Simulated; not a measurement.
**Si: single-point calculation**

- system: Si (slab, 2 atoms in the cell)
- method: DFT, r2SCAN, PAW with the program's default frozen-core files, scalar-relativistic, no spin polarisation

It belongs to a series of runs on one base structure; here: field of 0.1 V/A along the normal, PAW files. Figures and captions count atoms from 1; the log counts them from 0 in places.

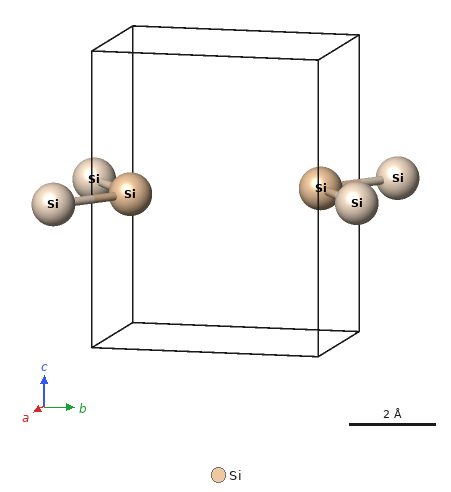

**Figure 1.** The structure (ball-and-stick view of the cell of the calculation, with the vacuum cut short, seen slightly off an axis; neighbours outside the cell are drawn fainter). Near neighbours in the crystal (not all of them lie inside the picture): Si has 2 Si at 2.36 Å.

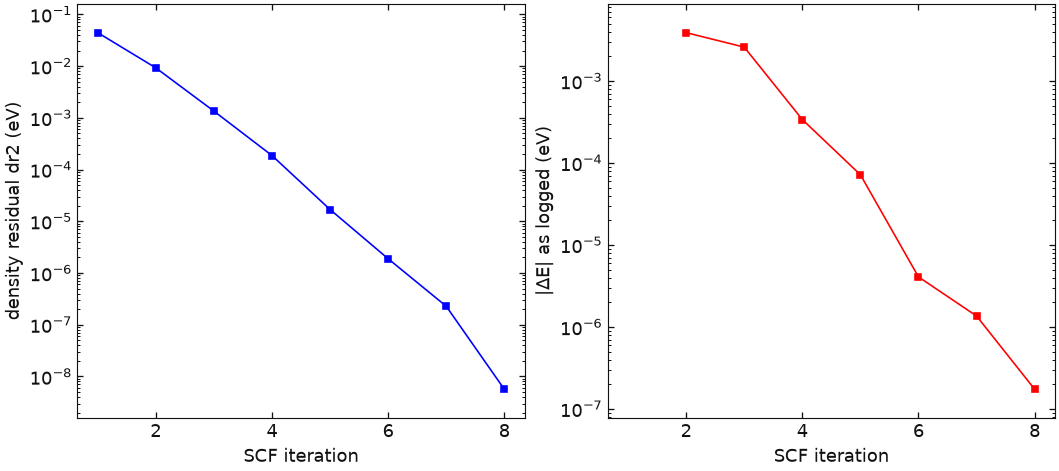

**Figure 2.** Convergence of the self-consistent field: density residual dr2 and size of the energy change against the SCF iteration. The residual falls at every step.

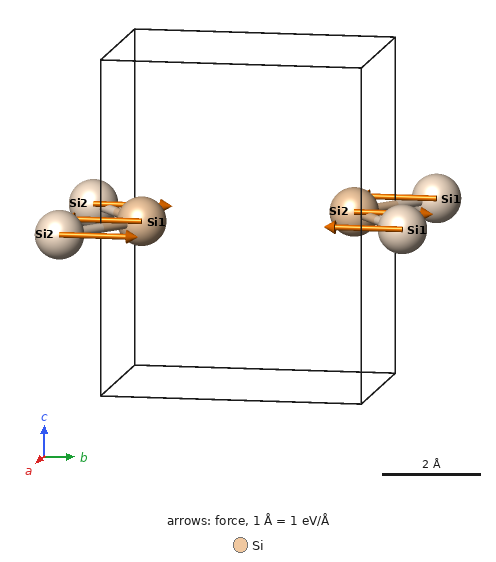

**Figure 3.** Forces on the atoms as orange arrows (ball-and-stick view of the cell of the calculation, with the vacuum cut short, seen slightly off an axis; neighbours outside the cell are drawn fainter; atoms are numbered from 1 in the order of the input). The largest act on Si1, Si2 (1.65 eV/Å). The geometry is not a stationary point of this energy.

The input that produced these results follows, with the program's output.

Input:
```yaml
crystal:
  lattice:
    - [3.8498243943, 0.0, 0.0]
    - [0.0, 5.4444738712, 0.0]
    - [0.0, 0.0, 16.0]
  atoms:
    - { symbol: Si, position: [0.75, 0.125, 0.5] }
    - { symbol: Si, position: [0.25, 0.875, 0.5] }
kpoints:
  mp_grid: { grid: [8, 6, 1] }
scf:
  occupations: { method: fermi_dirac, width: 0.02 }
hamiltonian:
  xc: r2scan
  pseudopotentials: { kind: paw }
output:
  forces: true
  stress: true
  eigenvalues: true
efield:
  axis: 3
  amplitude: 0.1
  dipole_correction: true
```

Run as:
```bash
dft run input.yaml --threads 1 --pin off --max-ram 3584MiB --backend cpu --events-out ev --progress --plain --runs-dir out
```

Log:
```
Engine: dft, x86_64-unknown-linux-gnu
Pseudopotentials: kind: paw
Pseudopotential: Si, paw, valence charge 4, recommended cutoff 500 eV (meta_gga), Si.paw
Functional definition: r2SCAN
  parameter k0 = 0.174
  parameter k1 = 0.065
  parameter a1 = 4.9479
  exchange = r2scan_x(k0 = k0, k1 = k1, a1 = a1)
  correlation = r2scan_c
Crystal: 2 atoms, lattice volume = 335.364 Å³
Basis set: ecut = 500 eV, 8415 PW (Γ), exchange–correlation on 120×160×480 points (64 copies of the dense FFT grid, shifted against one another)
Bands: 8, of which v1, the nominal top of the filled ones, is band 4 counted from 1 (3 counted from 0)
Symmetry: 4 space group operations
k-points: 20 of 48
Non-local potential: Si, projectors of the file, l = 0: 2, l = 1: 2, l = 2: 2
PAW form: soft (Blöchl's): semilocal exchange-correlation on the pseudo side does not see the compensation charge
PAW frozen core: Si, regenerated for the run's functional (the file was generated under x = pbe(κ = 0.804, μ = 0.2195149727645171), c = pbe(β = 0.06672455060314922))
PAW one-centre angular grid: Si, 302 points (default); XC on 160 Gauss nodes
Initial density: superposition of atomic densities (neutral atoms: chi_scale 0, normalization atom), corrected by the library's trained network
Initial wavefunctions: pseudopotential atomic-orbital guess
Functional: x = r2scan, c = r2scan; τ floored in thin density (d = 2e-4 eV/Å³)
SCF iter   1: F=—  HF=-1274.442233 eV  |F-HF|=—  |Δ(HF+E_count)|=         —  Δρ=2.26e-3  dr2=4.44e-2  dr2_τ=5.08e-3  ethr=1.77e-3  p=0.000 e·Å  D=7.43e-15 V/Å  ΔV_dip=-0.00 eV  dr2_dipole=3.93e-3  V_vac-E_F(+/−)=5.69/4.31 eV  ⟨swp⟩=8.0  Hψ=1786  notcnv=0
efield: sawtooth ramp at fractional position 0.9500 (placed from the atoms, in the widest stretch of the axis that holds none; the zero of the levels goes with the place), width 0.1000; the density the first Hamiltonian is built on has a dipole p = 0.000 e·Å; the dipole correction subtracts the counter field D = 7.43e-15 V/Å, which shifts the + side's vacuum level by -0.00 eV against the − side's; the planar-averaged density in the ramp window peaks in size at 7.3e-6 e/Å³
preconditioner: auto → LDOS  [metal: Δε(μ)=0.034 eV  Ē_g=7.245 eV  σ=0.020 eV  W_gap=0.40  n_scr=16 (ndim 8)  ℏωp=5.7 eV  f_vac=0.682  D(μ)=4.34/eV (n_scr^D=16)  β→1.0]
SCF iter   2: F=—  HF=-1274.446126 eV  |F-HF|=—  |Δ(HF+E_count)|=   3.89e-3  Δρ=1.54e-3  dr2=9.26e-3  dr2_τ=6.65e-5  ethr=5.55e-4  p=0.020 e·Å  D=1.10e-2 V/Å  ΔV_dip=-0.18 eV  dr2_dipole=1.24e-5  V_vac-E_F(+/−)=5.67/4.47 eV  ⟨swp⟩=4.0  Hψ=498  notcnv=0
SCF iter   3: F=—  HF=-1274.448711 eV  |F-HF|=—  |Δ(HF+E_count)|=   2.59e-3  Δρ=3.01e-4  dr2=1.35e-3  dr2_τ=2.53e-6  ethr=1.16e-4  p=0.021 e·Å  D=1.16e-2 V/Å  ΔV_dip=-0.19 eV  dr2_dipole=2.49e-4  V_vac-E_F(+/−)=5.67/4.48 eV  ⟨swp⟩=3.0  Hψ=313  notcnv=0
SCF iter   4: F=—  HF=-1274.449050 eV  |F-HF|=—  |Δ(HF+E_count)|=   3.39e-4  Δρ=1.17e-4  dr2=1.87e-4  dr2_τ=3.38e-7  ethr=1.69e-5  p=0.028 e·Å  D=1.53e-2 V/Å  ΔV_dip=-0.25 eV  dr2_dipole=3.33e-5  V_vac-E_F(+/−)=5.66/4.53 eV  ⟨swp⟩=3.5  Hψ=317  notcnv=0  defer=1
SCF iter   5: F=—  HF=-1274.449122 eV  |F-HF|=—  |Δ(HF+E_count)|=   7.19e-5  Δρ=3.08e-5  dr2=1.69e-5  dr2_τ=4.05e-8  ethr=2.34e-6  p=0.032 e·Å  D=1.75e-2 V/Å  ΔV_dip=-0.28 eV  dr2_dipole=5.00e-6  V_vac-E_F(+/−)=5.66/4.56 eV  ⟨swp⟩=2.8  Hψ=309  notcnv=0  defer=1
SCF iter   6: F=—  HF=-1274.449126 eV  |F-HF|=—  |Δ(HF+E_count)|=   4.08e-6  Δρ=1.94e-5  dr2=1.89e-6  dr2_τ=1.22e-8  ethr=2.11e-7  p=0.034 e·Å  D=1.83e-2 V/Å  ΔV_dip=-0.29 eV  dr2_dipole=7.68e-8  V_vac-E_F(+/−)=5.66/4.57 eV  ⟨swp⟩=2.8  Hψ=296  notcnv=0
SCF iter   7: F=—  HF=-1274.449127 eV  |F-HF|=—  |Δ(HF+E_count)|=   1.36e-6  Δρ=4.97e-6  dr2=2.28e-7  dr2_τ=8.44e-10  ethr=2.36e-8  p=0.034 e·Å  D=1.85e-2 V/Å  ΔV_dip=-0.30 eV  dr2_dipole=1.71e-8  V_vac-E_F(+/−)=5.65/4.57 eV  ⟨swp⟩=2.8  Hψ=245  notcnv=0
SCF iter   8: F=-1274.449127 eV  HF=-1274.449127 eV  |F-HF|=1.36e-8  |Δ(HF+E_count)|=   1.74e-7  Δρ=1.02e-6  dr2=5.67e-9  dr2_τ=5.11e-11  ethr=1.25e-9  p=0.034 e·Å  D=1.86e-2 V/Å  ΔV_dip=-0.30 eV  dr2_dipole=4.49e-11  V_vac-E_F(+/−)=5.65/4.57 eV  ⟨swp⟩=7.9  Hψ=956  notcnv=0
SCF 1 converged in 8 iterations: F = -1274.449127 eV  dr2 = 5.67e-9
  greatest PAW one-centre occupation: 0.708 electrons in one spin orbital (limit 2), on the Si atom at site 1 (counted from 0), in its partial waves of l = 0
SCF converged after 8 iterations
Free energy (F): -1274.449127 eV
Harris-Foulkes:  -1274.449127 eV  (|F-HF|=1.36e-8)
Internal energy: -1274.443680 eV  (E = F + TS)
E sigma→0 (E₀):  -1274.446404 eV
Entropy (-TS):   -0.005447 eV (-2.723 meV/atom)
Fermi energy:    -3.758142 eV
Dipole field:    D = 0.018604 V/Å  (p = 0.034479 e·Å, saw-weighted, corrected)
Work function:   not extracted (applied field tilts the vacuum); planar V_es + V_field profile in the machine report
Levels:          The Fermi level and band energies are counted from a zero that moves with the ramp; work functions are not
--- Per-component energies (eV) ---
  E_band       = -61.874852
  E_kinetic    = 71.374111
  E_local      = -659.700160  (includes V_loc(G=0)·N_el)
  E_nonlocal   = 50.113628
  E_hartree    = 283.981709
  E_xc         = -97.461469
  E_vxc        = -92.418916  (∫ρ·V_xc dr)
  E_paw        = -1037.642826  (= ΣΔE_a)
  E_vpaw       = -3.554582  (= ΣTr[D̂ρ^β])
  E_aug_tail   = 0.000011  (compensation charges beyond the density's cutoff)
  E_vtau       = 4.350562  (kinetic-family band-sum trace: ∫τ·v_τ [+ j·A + Jᵃ·Aᵃ] dr)
  E_efield     = -0.003127  (sawtooth field / dipole correction)
  E_vefield    = -0.002806  (∫n·V_field dr)
  E_ewald      = 115.047308
  E_core_change = -0.152866  (= ΣΔE_core)
  E_smearing   = -0.005447  (= −TS)
  E_closure    = 0.000000  (closes the sum)
  Σ components = -1274.449127   (vs F -1274.449127, Δ=0.00e0)
--- Forces (eV/Å), atoms counted from 1 ---
  atom   1  Si     0.00000000    -1.64637044     0.00000152
  atom   2  Si     0.00000000     1.64637044     0.00000152
  max |Σ_I F_I| component: 3.04e-6 eV/Å
--- Stress (GPa, compression-positive) ---
       -1.393960       0.000000       0.000000
        0.000000      -1.408097       0.000000
        0.000000       0.000000       0.000009
  P = ⅓ Tr σ = -0.9340 GPa (-9.340 kbar)
--- Band table (eV; the first three rows and the last of 20) ---
  k-point 0: bands = ["-13.3136", "-7.0258", "-5.1551", "-4.7162", "-3.4590", "-0.6734", "-0.0329", "0.7897"]
  k-point 1: bands = ["-13.2927", "-7.2553", "-5.1174", "-4.7055", "-3.0389", "-0.6659", "-0.3234", "0.9264"]
  k-point 2: bands = ["-13.2498", "-7.6325", "-5.0369", "-4.6837", "-2.1819", "-0.7830", "-0.6958", "1.3053"]
  k-point 19: bands = ["-10.8310", "-10.8310", "-4.9351", "-4.9351", "-2.7750", "-2.7750", "2.7950", "2.7950"]
```

Results in brief:

```tsv
quantity	value
outcome	converged
electrons treated	8
free energy	−1274.4491 eV
Fermi energy	−3.758 eV
largest force (length of the vector)	1.646 eV/Å
hardware	1 thread of Intel Xeon @ 2.90GHz (Ice Lake), 64 GiB of memory available, shared host
wall time	18 s
peak memory	1 GiB
```
